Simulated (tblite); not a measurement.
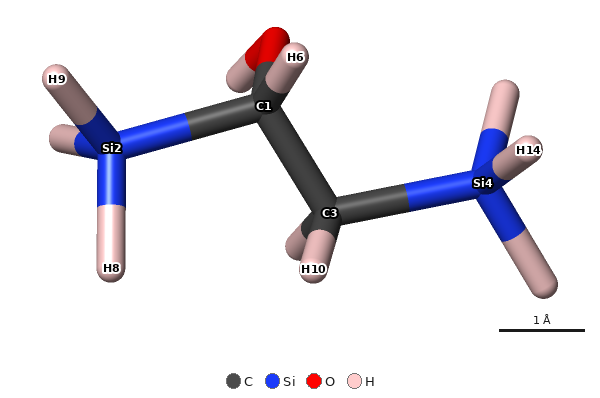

**Figure 1.** The input geometry (stick view, seen at a tilt; atoms are numbered from 1 in the order of the input). Bond lengths as drawn: C–C 1.51 Å, C–H 1.09 to 1.10 Å, C–O 1.40 Å, C–Si 1.86 to 1.87 Å, H–O 0.99 Å and H–Si 1.44 to 1.50 Å.

**C₂H₁₀OSi₂: geometry relaxation (part 1 of 2)**

C₂H₁₀OSi₂, SMILES OC([SiH3])C[SiH3], computed with GFN2-xTB geometry optimisation, gas phase (tblite 0.8.0).

### Input file
```
{"job": {"kind": "relax", "xc": "GFN2-xTB", "basis": "xTB"}, "charge": 0, "multiplicity": 1}
C     -0.489814     0.471280    -0.345896
Si    -2.180485     0.107013     0.363763
C      0.514482    -0.219388     0.544545
Si     2.248968     0.080220    -0.047201
O     -0.366309    -0.155836    -1.588491
H     -0.314900     1.535583    -0.472131
H     -2.624603    -1.136651    -0.350994
H     -1.986963    -0.236631     1.776772
H     -3.059625     1.240493     0.204100
H      0.355173     0.177236     1.553498
H      0.330078    -1.286811     0.455692
H      2.425613    -0.238697    -1.462122
H      3.194683    -0.716840     0.720219
H      2.573941     1.518386     0.215927
H     -0.620286    -1.108542    -1.545489
```

The first line tells a small driver script what to run in tblite; the rest is the geometry in Å.

Machine: 1 CPU thread, shared host.

Launched with:
```bash
OMP_NUM_THREADS=1 python <driver script> task.json out
```

### What the program printed
```
step      E/eV     max force
  0    -459.13633    1.930
  1    -459.25688    0.898
  2    -459.33330    0.530
  3    -459.36270    0.421
  4    -459.39209    0.337
  5    -459.40955    0.345
  6    -459.42506    0.299
  7    -459.43856    0.244
  8    -459.45162    0.295
  9    -459.46280    0.242
 10    -459.46988    0.283
 11    -459.47480    0.270
 12    -459.47984    0.202
 13    -459.48447    0.166
 14    -459.48791    0.155
 15    -459.49025    0.124
 16    -459.49230    0.125
 17    -459.49438    0.104
 18    -459.49610    0.126
 19    -459.49735    0.111
 20    -459.49840    0.090
 21    -459.49954    0.106
 22    -459.50074    0.095
 23    -459.50173    0.067
 24    -459.50250    0.074
 25    -459.50323    0.081
 26    -459.50402    0.082
 27    -459.50484    0.066
 28    -459.50569    0.069
 29    -459.50664    0.087
 30    -459.50773    0.102
 31    -459.50883    0.086
 32    -459.50991    0.094
 33    -459.51106    0.108
 34    -459.51254    0.112
 35    -459.51440    0.112
 36    -459.51636    0.093
 37    -459.51803    0.113
 38    -459.51936    0.101
 39    -459.52088    0.091
 40    -459.52299    0.129
 41    -459.52531    0.147
 42    -459.52768    0.088
 43    -459.52938    0.077
 44    -459.53011    0.110
 45    -459.53093    0.089
 46    -459.53244    0.068
 47    -459.53386    0.092
 48    -459.53571    0.097
 49    -459.53715    0.093
 50    -459.53828    0.069
 51    -459.53935    0.086
 52    -459.54098    0.122
 53    -459.54360    0.149
 54    -459.54638    0.166
 55    -459.54781    0.133
 56    -459.55012    0.087
 57    -459.55121    0.070
 58    -459.55213    0.065
 59    -459.55329    0.081
 60    -459.55457    0.085
 61    -459.55576    0.073
 62    -459.55677    0.086
 63    -459.55747    0.076
 64    -459.55820    0.055
 65    -459.55880    0.056
 66    -459.55931    0.044
 67    -459.55959    0.039
 68    -459.55977    0.033
 69    -459.55995    0.036
 70    -459.56022    0.039
 71    -459.56053    0.038
 72    -459.56079    0.036
 73    -459.56095    0.027
 74    -459.56106    0.029
 75    -459.56117    0.029
 76    -459.56129    0.032
 77    -459.56140    0.028
 78    -459.56152    0.028
 79    -459.56163    0.024
 80    -459.56173    0.022
 81    -459.56179    0.014
 82    -459.56183    0.017
 83    -459.56187    0.015
 84    -459.56191    0.014
 85    -459.56194    0.012
 86    -459.56197    0.014
 87    -459.56199    0.014
 88    -459.56202    0.013
 89    -459.56204    0.011
 90    -459.56206    0.015
 91    -459.56208    0.014
 92    -459.56210    0.016
 93    -459.56213    0.018
 94    -459.56216    0.016
 95    -459.56219    0.020
 96    -459.56221    0.018
 97    -459.56225    0.019
 98    -459.56231    0.026
 99    -459.56240    0.027
100    -459.56251    0.035
101    -459.56264    0.040
102    -459.56282    0.038
103    -459.56304    0.046
104    -459.56323    0.034
105    -459.56335    0.023
106    -459.56343    0.024
107    -459.56355    0.035
108    -459.56375    0.051
109    -459.56398    0.046
110    -459.56414    0.024
111    -459.56422    0.019
112    -459.56426    0.026
113    -459.56432    0.034
114    -459.56440    0.026
115    -459.56449    0.015
116    -459.56453    0.015
117    -459.56459    0.018
118    -459.56464    0.021
119    -459.56470    0.024
120    -459.56473    0.020
121    -459.56476    0.012
122    -459.56479    0.013
123    -459.56482    0.020
124    -459.56484    0.016
125    -459.56486    0.010
126    -459.56486    0.008
```

### Trajectory as extended XYZ (Å, eV, eV/Å), 27 frames, from step=0 to step=126
```
15
Properties=species:S:1:pos:R:3:forces:R:3 step=0 energy=-459.13633
C    -0.4898    0.4713   -0.3459   -0.0430  -0.7070   0.3050
Si   -2.1805    0.1070    0.3638   -1.0410  -0.6900   0.2690
C     0.5145   -0.2194    0.5445    0.1130   0.6170   0.6920
Si    2.2490    0.0802   -0.0472    1.1600   0.9020  -0.2920
O    -0.3663   -0.1558   -1.5885   -0.1910  -0.4510  -1.8670
H    -0.3149    1.5356   -0.4721    0.3480   0.0060  -0.2150
H    -2.6246   -1.1367   -0.3510    0.0000   0.4700   0.2750
H    -1.9870   -0.2366    1.7768   -0.1960   0.0570   0.0080
H    -3.0596    1.2405    0.2041   -0.3060   0.1510  -0.0540
H     0.3552    0.1772    1.5535    0.2550  -0.5750   0.0750
H     0.3301   -1.2868    0.4557   -0.2620  -0.1330   0.5700
H     2.4256   -0.2387   -1.4621   -0.0490   0.0170   0.0310
H     3.1947   -0.7168    0.7202    0.0800  -0.1840   0.1380
H     2.5739    1.5184    0.2159   -0.1220  -0.4370  -0.1490
H    -0.6203   -1.1085   -1.5455    0.2530   0.9550   0.2130
15
Properties=species:S:1:pos:R:3:forces:R:3 step=5 energy=-459.40955
C    -0.5009    0.4291   -0.3685    0.0490   0.0160   0.3000
Si   -2.2399    0.0882    0.3769    0.1690   0.0660  -0.0800
C     0.5483   -0.2070    0.5470   -0.1100  -0.0750   0.0470
Si    2.3204    0.1132   -0.0571   -0.1270  -0.0070   0.0650
O    -0.3953   -0.1240   -1.6755   -0.1260  -0.0100   0.1670
H    -0.2890    1.4898   -0.4938    0.0010   0.1180  -0.0190
H    -2.6585   -1.1220   -0.3364   -0.2200   0.0030   0.0470
H    -2.0237   -0.2315    1.7919   -0.1820   0.0530  -0.0110
H    -3.1023    1.2477    0.1986   -0.1210  -0.0600  -0.0110
H     0.3890    0.1244    1.5803    0.1590   0.0680  -0.2280
H     0.3268   -1.2765    0.5436    0.1540  -0.1570   0.0990
H     2.4258   -0.2345   -1.4695    0.0620   0.0360  -0.0110
H     3.2101   -0.7359    0.7354    0.0840  -0.0110   0.0140
H     2.5810    1.5292    0.2035    0.0930   0.0260  -0.0610
H    -0.5918   -1.0594   -1.5541    0.1170  -0.0660  -0.3170
15
Properties=species:S:1:pos:R:3:forces:R:3 step=10 energy=-459.46988
C    -0.4979    0.4148   -0.3386   -0.0510  -0.1120  -0.1390
Si   -2.2527    0.0951    0.3723   -0.0420   0.0180   0.0410
C     0.5642   -0.2364    0.5479    0.0440   0.0350   0.0010
Si    2.3329    0.1156   -0.0506    0.0320  -0.0930  -0.0350
O    -0.4404   -0.0975   -1.6717    0.0850   0.0390  -0.0610
H    -0.2772    1.4807   -0.4899   -0.0410  -0.1560   0.2330
H    -2.7402   -1.1055   -0.3121   -0.0700   0.0000  -0.0080
H    -2.1000   -0.2101    1.7954   -0.0640   0.0350   0.0600
H    -3.1534    1.2268    0.1894   -0.0020   0.0030  -0.0560
H     0.4471    0.1346    1.5644   -0.0150   0.1040   0.0830
H     0.3687   -1.3131    0.6092    0.0230   0.0630  -0.1150
H     2.4459   -0.2185   -1.4671    0.0540   0.0070  -0.0110
H     3.2338   -0.7372    0.7385   -0.0020   0.0780  -0.0480
H     2.6122    1.5368    0.1790    0.0230  -0.0490  -0.0090
H    -0.5431   -1.0554   -1.6438    0.0240   0.0290   0.0650
15
Properties=species:S:1:pos:R:3:forces:R:3 step=15 energy=-459.49025
C    -0.5055    0.3857   -0.3365   -0.0190   0.0450   0.0800
Si   -2.2685    0.0928    0.3771   -0.0800  -0.0720   0.0010
C     0.5721   -0.2389    0.5501    0.0210  -0.0240  -0.0200
Si    2.3387    0.1059   -0.0602    0.0450   0.0480  -0.0530
O    -0.4308   -0.0868   -1.6801    0.0530  -0.0010   0.0750
H    -0.2881    1.4520   -0.4290   -0.0670   0.1040  -0.0010
H    -2.7916   -1.0973   -0.3026   -0.0110  -0.0090   0.0110
H    -2.1474   -0.1892    1.8111   -0.0150   0.0390  -0.0210
H    -3.1713    1.2216    0.1680    0.0650   0.0100  -0.0460
H     0.4634    0.1607    1.5616   -0.0420  -0.0740  -0.0480
H     0.3936   -1.3153    0.6074   -0.0020  -0.0360   0.0650
H     2.4704   -0.2139   -1.4760    0.0200  -0.0370  -0.0450
H     3.2509   -0.7233    0.7318    0.0180  -0.0120  -0.0050
H     2.6313    1.5232    0.1661    0.0040   0.0060  -0.0030
H    -0.5172   -1.0465   -1.6666    0.0100   0.0130   0.0110
15
Properties=species:S:1:pos:R:3:forces:R:3 step=20 energy=-459.49840
C    -0.5122    0.3821   -0.3202    0.0290  -0.0130   0.0170
Si   -2.2866    0.0793    0.3775    0.0780   0.0150  -0.0410
C     0.5800   -0.2445    0.5482   -0.0380   0.0170   0.0470
Si    2.3485    0.1066   -0.0770   -0.0760  -0.0020   0.0210
O    -0.4142   -0.0762   -1.6672   -0.0490   0.0290  -0.0180
H    -0.3164    1.4577   -0.3973   -0.0250  -0.0290   0.0010
H    -2.8206   -1.1049   -0.2985    0.0010  -0.0420   0.0060
H    -2.1743   -0.1695    1.8162   -0.0190   0.0010   0.0040
H    -3.1606    1.2245    0.1421    0.0220   0.0130  -0.0430
H     0.4630    0.1529    1.5573    0.0630  -0.0240   0.0540
H     0.4048   -1.3225    0.6195    0.0070   0.0150  -0.0280
H     2.4879   -0.2231   -1.4925   -0.0010  -0.0140   0.0110
H     3.2614   -0.7177    0.7231   -0.0010  -0.0050  -0.0280
H     2.6414    1.5223    0.1585   -0.0060   0.0060  -0.0290
H    -0.5022   -1.0362   -1.6673    0.0160   0.0360   0.0250
15
Properties=species:S:1:pos:R:3:forces:R:3 step=25 energy=-459.50323
C    -0.5136    0.3805   -0.3046   -0.0290   0.0210  -0.0050
Si   -2.2877    0.0705    0.3697   -0.0690   0.0080   0.0420
C     0.5803   -0.2460    0.5589    0.0340  -0.0050  -0.0220
Si    2.3397    0.1075   -0.0838    0.0610  -0.0160  -0.0040
O    -0.4177   -0.0592   -1.6587    0.0090   0.0040   0.0290
H    -0.3392    1.4588   -0.3754    0.0610   0.0130   0.0370
H    -2.8338   -1.1198   -0.2903    0.0450  -0.0010   0.0110
H    -2.1990   -0.1551    1.8145   -0.0120  -0.0060  -0.0060
H    -3.1407    1.2268    0.1072    0.0030  -0.0140  -0.0420
H     0.4818    0.1386    1.5751   -0.0060  -0.0010   0.0080
H     0.4124   -1.3254    0.6198   -0.0180   0.0000  -0.0150
H     2.4955   -0.2342   -1.4959   -0.0470  -0.0010   0.0200
H     3.2648   -0.7149    0.7058   -0.0180   0.0010  -0.0080
H     2.6434    1.5223    0.1416   -0.0270   0.0100  -0.0260
H    -0.4862   -1.0198   -1.6618    0.0130  -0.0140  -0.0180
15
Properties=species:S:1:pos:R:3:forces:R:3 step=30 energy=-459.50773
C    -0.5178    0.3852   -0.2813    0.0670  -0.0120   0.0290
Si   -2.3020    0.0672    0.3723    0.0950   0.0080  -0.0370
C     0.5863   -0.2479    0.5659   -0.0310  -0.0300   0.0220
Si    2.3420    0.1067   -0.0901   -0.0670   0.0210  -0.0080
O    -0.4206   -0.0399   -1.6405    0.0030   0.0180  -0.0250
H    -0.3350    1.4638   -0.3349   -0.0070   0.0040  -0.0010
H    -2.8244   -1.1399   -0.2770    0.0340   0.0130   0.0090
H    -2.2331   -0.1437    1.8183   -0.0300   0.0190   0.0290
H    -3.1256    1.2266    0.0469   -0.0560  -0.0180  -0.0070
H     0.5012    0.1204    1.5910   -0.0290  -0.0050  -0.0430
H     0.4133   -1.3267    0.6106    0.0120  -0.0350   0.0140
H     2.4787   -0.2487   -1.4974   -0.0260  -0.0140  -0.0550
H     3.2674   -0.7173    0.6900    0.0370  -0.0080   0.0410
H     2.6322    1.5280    0.1097   -0.0030  -0.0050  -0.0040
H    -0.4626   -1.0029   -1.6612    0.0000   0.0440   0.0360
15
Properties=species:S:1:pos:R:3:forces:R:3 step=35 energy=-459.51440
C    -0.5040    0.3942   -0.2520   -0.0610   0.0280  -0.0570
Si   -2.2922    0.0730    0.3706   -0.0940   0.0230   0.0410
C     0.5905   -0.2668    0.5769    0.0330   0.0090  -0.0260
Si    2.3329    0.1015   -0.1028    0.0620  -0.0690  -0.0150
O    -0.4194   -0.0033   -1.6220    0.0340   0.0260   0.0220
H    -0.3201    1.4736   -0.2837    0.0320  -0.0080   0.0150
H    -2.7829   -1.1574   -0.2565    0.0340  -0.0210  -0.0210
H    -2.2873   -0.1182    1.8257    0.0080   0.0750  -0.0570
H    -3.1292    1.2057   -0.0293    0.0160  -0.0790   0.0430
H     0.5080    0.0949    1.6013    0.0040  -0.0290   0.0640
H     0.4158   -1.3465    0.6053   -0.0110   0.0140   0.0210
H     2.4359   -0.2715   -1.5140    0.0010   0.0020   0.0480
H     3.2754   -0.7134    0.6816   -0.0420   0.0850  -0.0580
H     2.6114    1.5310    0.0667   -0.0060  -0.0540   0.0060
H    -0.4347   -0.9660   -1.6454   -0.0110  -0.0010  -0.0280
15
Properties=species:S:1:pos:R:3:forces:R:3 step=40 energy=-459.52299
C    -0.4986    0.4129   -0.1794    0.0290  -0.0260   0.0690
Si   -2.3080    0.0712    0.3661    0.0680  -0.0940  -0.0560
C     0.6006   -0.2961    0.6055   -0.0390  -0.0070   0.0430
Si    2.3136    0.0768   -0.1428   -0.0550   0.0460   0.0150
O    -0.4000    0.0906   -1.5678    0.0100   0.0140  -0.0090
H    -0.3022    1.4898   -0.1419   -0.0170   0.0060  -0.0030
H    -2.7048   -1.2165   -0.2144    0.0290  -0.0160   0.0110
H    -2.4217   -0.0094    1.8222    0.0330   0.0620   0.0060
H    -3.1210    1.1376   -0.2006   -0.0930   0.0350   0.0110
H     0.5475    0.0173    1.6495    0.0320   0.0190  -0.0200
H     0.4237   -1.3759    0.6009   -0.0700   0.0060  -0.0220
H     2.3677   -0.3325   -1.5413    0.0300  -0.0520  -0.0420
H     3.2971   -0.6751    0.6315    0.0850  -0.0580   0.0390
H     2.5735    1.5100   -0.0335    0.0030   0.0510   0.0170
H    -0.3675   -0.8699   -1.6317   -0.0450   0.0130  -0.0590
15
Properties=species:S:1:pos:R:3:forces:R:3 step=45 energy=-459.53093
C    -0.4913    0.4201   -0.1731   -0.0110   0.0110  -0.0420
Si   -2.2998    0.0643    0.3565   -0.0480   0.0740   0.0120
C     0.5954   -0.3033    0.6142    0.0110  -0.0030  -0.0270
Si    2.3064    0.0683   -0.1447    0.0310  -0.0070   0.0190
O    -0.3835    0.1083   -1.5656    0.0160   0.0190   0.0020
H    -0.2876    1.4958   -0.1326   -0.0460  -0.0120   0.0230
H    -2.6581   -1.2379   -0.2177    0.0100  -0.0010   0.0460
H    -2.4135    0.0397    1.8168    0.0360  -0.0190  -0.0260
H    -3.1597    1.1125   -0.1933    0.0230  -0.0670  -0.0120
H     0.5506    0.0071    1.6591    0.0100   0.0130  -0.0270
H     0.3952   -1.3786    0.5996   -0.0010  -0.0080   0.0060
H     2.3582   -0.3543   -1.5449    0.0290  -0.0120   0.0610
H     3.3123   -0.6648    0.6305   -0.0100  -0.0230  -0.0170
H     2.5622    1.5055   -0.0326   -0.0200  -0.0050  -0.0110
H    -0.3869   -0.8519   -1.6500   -0.0310   0.0400  -0.0090
15
Properties=species:S:1:pos:R:3:forces:R:3 step=50 energy=-459.53828
C    -0.4891    0.4345   -0.1229    0.0110   0.0260   0.0000
Si   -2.3092    0.0650    0.3464    0.0390  -0.0550  -0.0110
C     0.5974   -0.3291    0.6293    0.0100   0.0280  -0.0080
Si    2.2954    0.0473   -0.1602    0.0120  -0.0220  -0.0240
O    -0.3507    0.2046   -1.5279   -0.0320   0.0190  -0.0090
H    -0.3032    1.5068   -0.0108    0.0540   0.0300  -0.0070
H    -2.5773   -1.2880   -0.1537   -0.0370  -0.0240   0.0440
H    -2.4812    0.1414    1.7959    0.0110  -0.0210   0.0220
H    -3.1769    1.0278   -0.3262    0.0180  -0.0220  -0.0160
H     0.5909   -0.0410    1.6803   -0.0510   0.0120   0.0150
H     0.3792   -1.4011    0.5953    0.0180   0.0310  -0.0040
H     2.3355   -0.4269   -1.5410    0.0260  -0.0200  -0.0240
H     3.3425   -0.6544    0.5896   -0.0440   0.0060   0.0410
H     2.5209    1.4930   -0.1074   -0.0100  -0.0300   0.0110
H    -0.3743   -0.7492   -1.6645   -0.0260   0.0430  -0.0320
15
Properties=species:S:1:pos:R:3:forces:R:3 step=55 energy=-459.54781
C    -0.4782    0.4695   -0.1200   -0.0480  -0.0040  -0.0420
Si   -2.2853    0.0475    0.3402    0.0030   0.0630   0.1130
C     0.5944   -0.3203    0.6221   -0.0500  -0.0380   0.0230
Si    2.2962    0.0182   -0.1639   -0.0400   0.0010   0.0160
O    -0.3401    0.2907   -1.5316    0.0300  -0.0340  -0.0390
H    -0.2845    1.5365    0.0334   -0.0180  -0.0100  -0.0330
H    -2.5266   -1.3363   -0.0633    0.0090  -0.1240  -0.0450
H    -2.4489    0.1752    1.7846   -0.0280   0.0170   0.0750
H    -3.1907    0.9293   -0.3851   -0.0050   0.0320  -0.0330
H     0.5700   -0.0428    1.6750    0.0560   0.0480   0.0360
H     0.3613   -1.3857    0.5862   -0.0340  -0.0840  -0.0520
H     2.3643   -0.4970   -1.5268   -0.0110  -0.0140  -0.0660
H     3.3292   -0.6670    0.6126    0.0200  -0.0080   0.0850
H     2.4781    1.4644   -0.1261    0.0900   0.0740  -0.0280
H    -0.4393   -0.6513   -1.7149    0.0260   0.0820  -0.0120
```

Time and hardware: the GFN2-xTB geometry optimisation behind this (15 atoms in its input) took 3.5 s of wall time on one thread of Arm Neoverse V1. The machine was shared with other jobs.
